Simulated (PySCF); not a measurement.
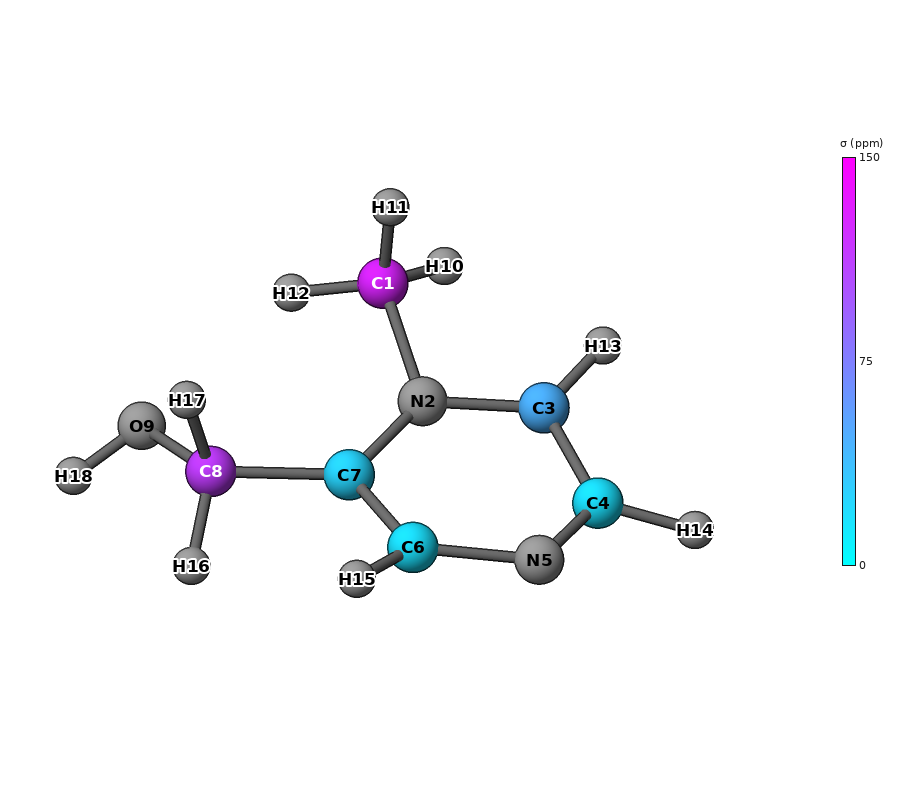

Atoms are coloured by their isotropic NMR shieldings (C only, the others grey). Charge +1, singlet. Geometry: a frame of a GFN2-xTB molecular-dynamics simulation, not a minimum. Properties computed with GIAO PBE0/pcSseg-1 NMR shielding, non-relativistic, gas phase (PySCF 2.14.0).

Give the isotropic NMR shieldings of the C atoms atom by atom.

| atom | σ (ppm) |
| --- | --- |
| C1 | 128.1 |
| C3 | 45.4 |
| C4 | 17.2 |
| C6 | 17.2 |
| C7 | 24.5 |
| C8 | 114.2 |

Cost: the PBE0/pcSseg-1 NMR shielding run behind this (18 atoms in its input) took 27 s on one thread of Arm Neoverse V1, with a peak memory of 1 GiB. The host was shared with other jobs.
